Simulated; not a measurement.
Ge

Input

```
crystal:
  lattice:
    - [3.9976152111, 0.0, 0.0]
    - [-1.9988076055, 3.4620363274, 0.0]
    - [0.0, 0.0, 6.7246759057]
  atoms:
    - { symbol: Ge, position: [0.3333333333, 0.6666666667, 0.0014442097] }
    - { symbol: Ge, position: [0.6666666667, 0.3333333333, 0.5014442097] }
    - { symbol: Ge, position: [0.3333333333, 0.6666666667, 0.3735557903] }
    - { symbol: Ge, position: [0.6666666667, 0.3333333333, 0.8735557903] }
kpoints:
  mp_grid: { grid: [12, 12, 4] }
  band_path:
    path:
      - [0.0, 0.0, 0.0]
      - [0.5, 0.0, 0.0]
      - [0.3333333333, 0.3333333333, 0.0]
      - [0.0, 0.0, 0.5]
      - [0.5, 0.0, 0.5]
      - [0.3333333333, 0.3333333333, 0.5]
      - [-0.020833, 0.010417, 0.0]
      - [0.0, 0.0, -0.084635]
    npoints: 1
hamiltonian:
  xc: r2scan
scf:
  occupations: { method: fermi_dirac, width: 0.02 }
  n_extra_bands: 10
magnetization:
  noncollinear: true
  spin_orbit: true
output:
  forces: true
  stress: true
  eigenvalues: true
  write_density: true
  write_potential: true
  elf: true
  volumetric_format: npy
```

Below, planes, directions and counts refer to the conventional cell (a = 4.00 Å, b = 4.00 Å, c = 6.72 Å, α = 90.00°, β = 90.00°, γ = 120.00°).

Space group P6₃/mmc; started from the lonsdaleite (2H) prototype, which need not be the ambient phase; changed on purpose from its base cell (uniaxial z strain +2.0%).

These are results of an electronic-structure code, DFT, r2SCAN with spin-orbit coupling, plane waves, PAW, not measurements.

In a PAW calculation such maps are meaningful between the atoms, not at the nuclei.

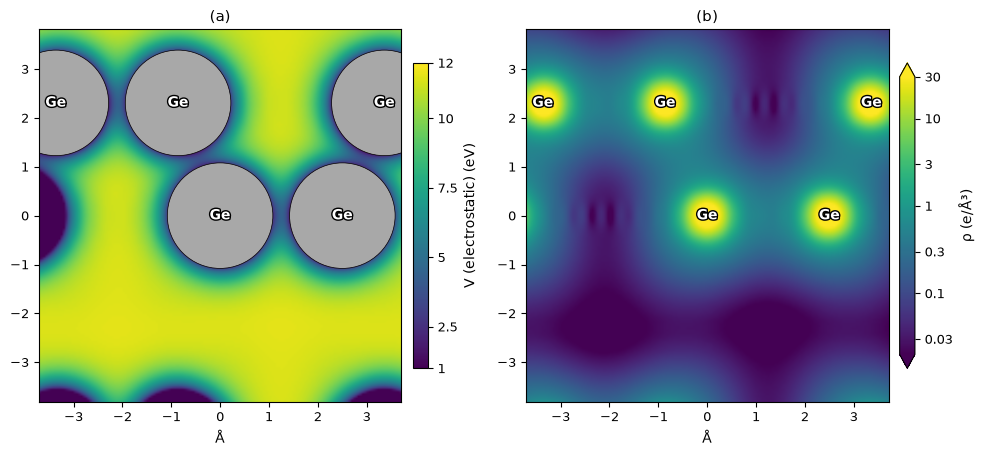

Figure 1. (a) electrostatic potential (local pseudopotential plus Hartree) felt by an electron; (b) valence pseudo-density on the (110) plane of the conventional cell. Grey discs cover the atomic cores in the potential map.

Question: What do the fields say about this system?

Answer:
- The plane passes through Ge nuclei.
- Ge–Ge (2.46 Å): the density is about 0.51 e/Å³ at the midpoint.
- Between the atoms the lowest density in this plane is 0.01 e/Å³.
- Outside the cores the potential energy rises away from the atoms and is highest about 2.6 Å from the nearest atoms; its zero is arbitrary.

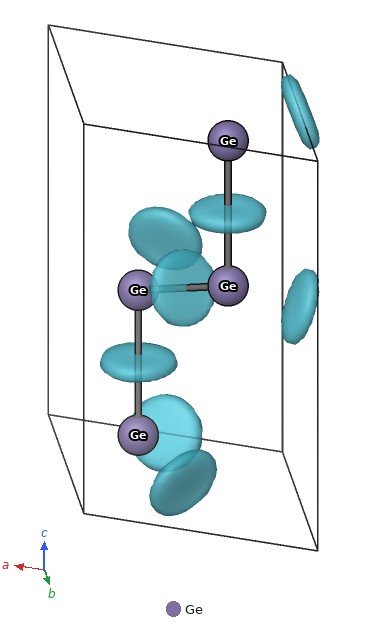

Figure 2. Isosurface of the ELF at 0.7 (cyan), seen at an oblique angle. Core shells and regions of very low density are left out. Sticks mark near contacts.

Question: Describe the localisation domains.

Answer: The ELF exceeds this value in eight regions between bonded Ge–Ge atoms (shared pairs), counted in one cell of 4 atoms. Any copies at cell faces, edges or corners count once.


Ge–Ge (2.46 Å): the ELF peaks at about 0.80 between the atoms; localised, covalent bonding.

Run time: the run behind this (4 atoms in its input) needed 8 s (wall time) on one NVIDIA H100 GPU, with 2 threads of AMD EPYC 7R13 (Zen 3). The host was shared, so the time is rough. The program was a development build.
